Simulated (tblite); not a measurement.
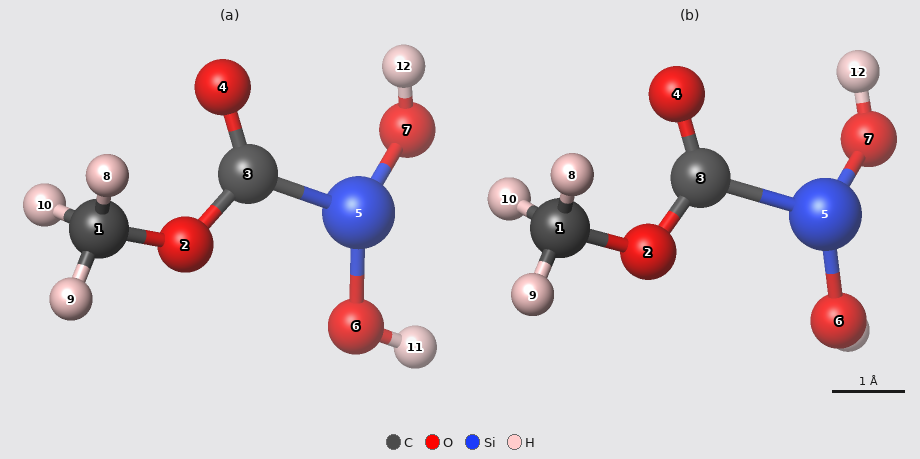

The structure of C2H5O4Si (multiplicity 2) before (left) and after (right) a relaxation, at one scale.

The picture is a ball-and-stick view, seen at a tilt.

Method: GFN2-xTB geometry optimisation, gas phase in tblite. 

Summarise the run.

H11 moves most after the best rigid fit: 0.52 Å. By element the largest moves are H 0.52 Å, O 0.40 Å, Si 0.25 Å, C 0.12 Å. Some distances before and after: Si5–O6 1.696 → 1.612 Å, C3–Si5 1.812 → 1.888 Å, Si5–O7 1.703 → 1.634 Å, O2–C3 1.402 → 1.341 Å. Among the angles between lasting bonds that change: Si5–O7–H12 107.3° → 120.5°, C1–O2–C3 126.2° → 116.4°, O6–Si5–O7 114.8° → 106.8°. Groups turn about Si5–O6 by about 70°. Over 65 geometry steps the energy falls by 17.1 kcal/mol.

Timing: the GFN2-xTB geometry optimisation behind this (12 atoms in its input) took 0.36 s on one thread of Arm Neoverse V1, with a peak memory of 0.18 GiB. The host was shared, so the time is rough.
